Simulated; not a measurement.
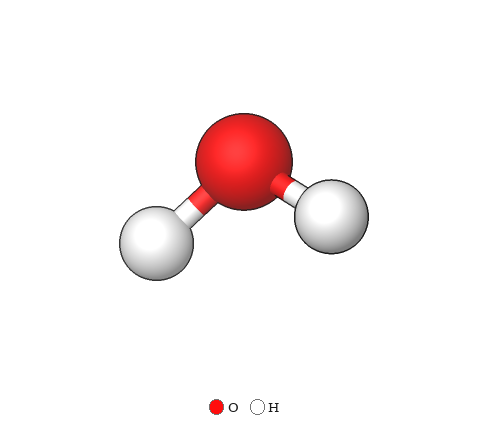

The picture comes from a calculation with the program.

Ball-and-stick drawing of a structure. Every bond is drawn as one stick, whatever its order.

Identify the structure.

It has 3 atoms: 2 hydrogen and 1 oxygen (H₂O). This geometry has C2v symmetry. Coordination: 1 O bent.

Run time: the PBE0-D4/def2-TZVP relaxation behind this (3 atoms in its input) took 0.7 s on 4 threads of Arm Neoverse V1. The host was shared, so the time is rough. The program was a development build.
